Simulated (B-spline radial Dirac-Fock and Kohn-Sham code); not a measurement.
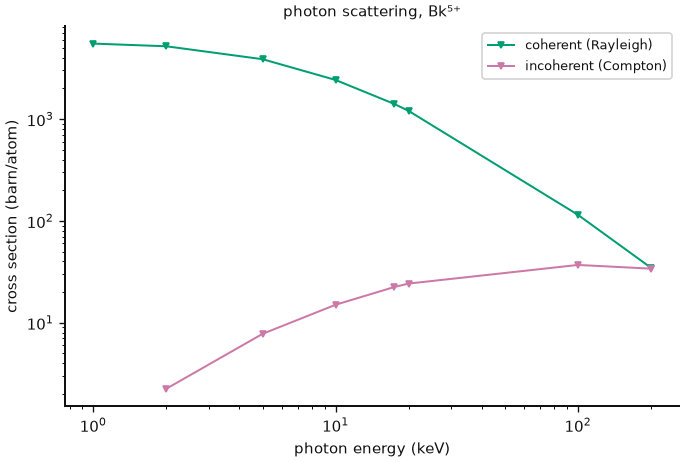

Fig. 1. Coherent and incoherent photon scattering cross sections against photon energy, computed at the marked points and joined by straight lines. The figure is for berkelium in charge state +5 (Bk⁵⁺) ([Rn] 5f6), inside a Watson sphere of charge −5 and radius 2.4 Å that stands in for a crystal. The calculation used Thomson × f² and Klein–Nishina × S on Dirac–Fock densities, without anomalous dispersion (a B-spline radial atomic code).

Coherent scattering falls from 5510 b at 1.00 keV to 34.7 b at 200 keV. Incoherent scattering is largest at 100 keV among the points computed (36.9 b).
